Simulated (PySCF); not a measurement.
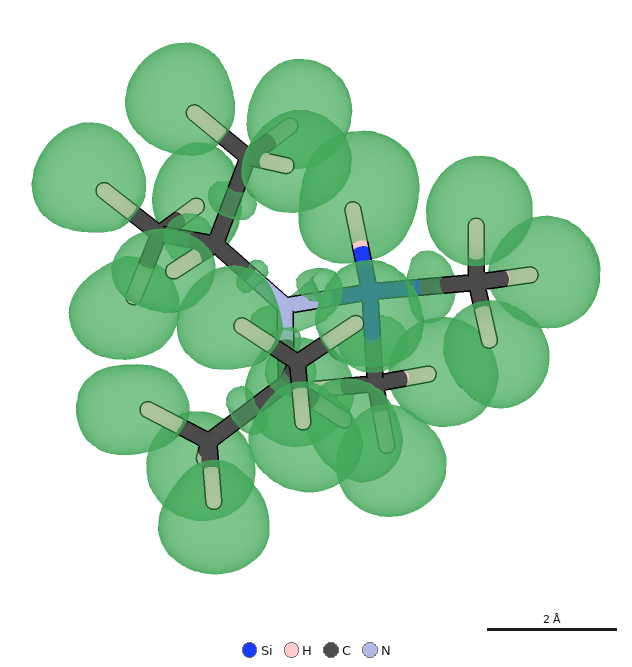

The picture shows: C₈H₂₁NSi (SiHMe2(NiPr2)). Isosurface of the electron localisation function at 0.85 (green), seen at a tilt. Core shells and regions of very low density are left out.

Geometry: PBE0-D3(BJ)/def2-SVP.

All numbers below come from PBE0/pcSseg-1, SCF density, gas phase, non-relativistic (PySCF 2.14.0).

```xyz
31

Si    0.7566    1.3599    0.5513
H     0.7076    1.4181    2.0460
C     2.5560    1.3157   -0.0010
H     3.0747    0.4566    0.4517
H     3.0907    2.2339    0.2899
H     2.6323    1.2173   -1.0958
C    -0.0617    2.9036   -0.1475
H    -1.1076    2.9747    0.1884
H    -0.0596    2.8961   -1.2489
H     0.4681    3.8127    0.1795
N    -0.0960   -0.0801    0.0573
C    -0.2070   -0.3441   -1.3718
C     0.5480   -1.6007   -1.8048
C    -1.6565   -0.3581   -1.8551
C    -0.6525   -1.0667    0.9762
C     0.4210   -1.7297    1.8374
C    -1.7817   -0.4902    1.8281
H     0.2835    0.5055   -1.8826
H     0.1162   -2.5063   -1.3499
H     0.5082   -1.7305   -2.8974
H     1.6035   -1.5402   -1.5003
H    -2.2216   -1.1889   -1.4032
H    -2.1608    0.5810   -1.5831
H    -1.7103   -0.4797   -2.9482
H    -1.0990   -1.8621    0.3554
H     0.9038   -0.9922    2.4982
H     1.2009   -2.1801    1.2059
H    -0.0067   -2.5191    2.4758
H    -2.2395   -1.2653    2.4629
H    -1.4072    0.3058    2.4907
H    -2.5648   -0.0574    1.1883
```

Q: What do the ELF domains correspond to?

A: The ELF exceeds this value in four regions between bonded C–C atoms (shared pairs), two regions between bonded C–N atoms (shared pairs), two regions between bonded C–Si atoms (shared pairs), one region between bonded N–Si atoms (shared pairs) and 21 regions around hydrogen nuclei.

Values along some short contacts:
C–N (1.46 Å): the ELF peaks at about 0.90 between the atoms (a covalent bond). C–C (1.53 Å): the ELF peaks at about 0.95 between the atoms, as expected for a covalent bond.

Timing: the PBE0/pcSseg-1 NMR shielding run behind this (31 atoms in its input) took 61 s (wall time) on 2 threads of Intel Xeon 6975P-C, with a peak memory of 2.2 GiB. The host was shared, so the time is rough.
